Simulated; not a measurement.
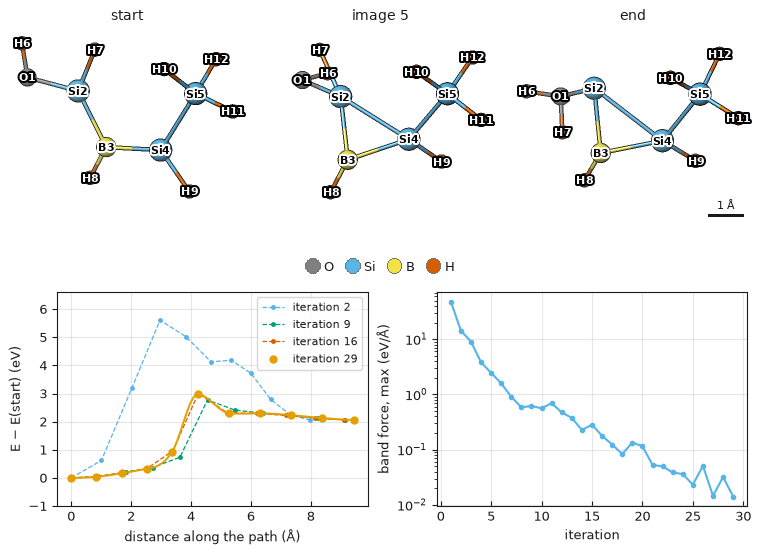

A nudged-elastic-band calculation for BSi3H7O. Images are numbered from 0 (start) to 10 (end). The plot follows the band through its iterations. Style: ball-and-stick. Shown at a tilt.

The calculation used RKS PBE-D4/STO-3G. Set-up: 9 movable images; climbing image; force threshold 0.03 eV/Å; iteration limit 60; starting path through a guess of the saddle point.

Question: Did the band converge, and can the barrier be trusted?

Answer: The result is final at these settings. The band converged in 29 iterations. The largest component of the band force went from 48 to 0.014 eV/Å. The climbing image converged on the top of the path. Its vibrational analysis gives one imaginary mode (996i cm⁻¹), as a transition state must have. The first iteration put the highest image at 19.25 eV. Forward barrier 2.97 eV, backward barrier 0.91 eV, with image 5 at the top; the reaction energy is +2.06 eV.

Limits of the set-up: STO-3G is a minimal basis, so the numbers are rough.

Wall time of the runs: PBE-D4/STO-3G vibrational analysis, 2.3 min; PBE-D4/STO-3G path search (12 atoms), 11 min. They ran on one thread of Arm Neoverse V1. The times give a sense of scale, and aren't a controlled comparison. The hosts were shared with other jobs. The program was a development build.
